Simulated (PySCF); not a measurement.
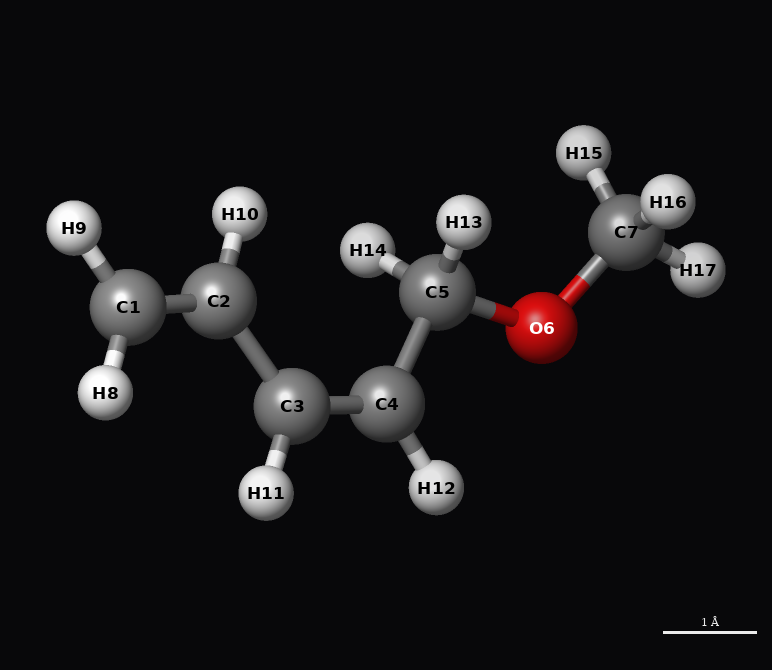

Geometry: an image of a reaction path computed with GFN2-xTB, not a minimum.

Question: What is the geometry at C7?

Answer: C7 has 4 neighbours (O6 at 1.40, H15 at 1.10, H16 at 1.10, H17 at 1.09 Å); the arrangement is tetrahedral.

Question: How are the neighbours of atom 2 arranged?

Answer: C2 has 3 neighbours (C1 at 1.33, C3 at 1.45, H10 at 1.08 Å); the arrangement is trigonal planar.

Question: What is the geometry at O6?

Answer: O6 has 2 neighbours (C5 at 1.41, C7 at 1.40 Å); the arrangement is bent.

Question: Describe the coordination of atom 3.

Answer: C3 has 3 neighbours (C2 at 1.45, C4 at 1.33, H11 at 1.08 Å); the arrangement is trigonal planar.

Question: Which bond is the longest?

Answer: C4–C5, 1.498 Å.

Question: What is the dihedral angle C3–C4–C5–O6?

Answer: 177° in size, that is anti.

Time and hardware: the PBE0/pcSseg-1 NMR shielding run behind this (17 atoms in its input) needed 45 s (wall time) on one thread (processor not recorded).
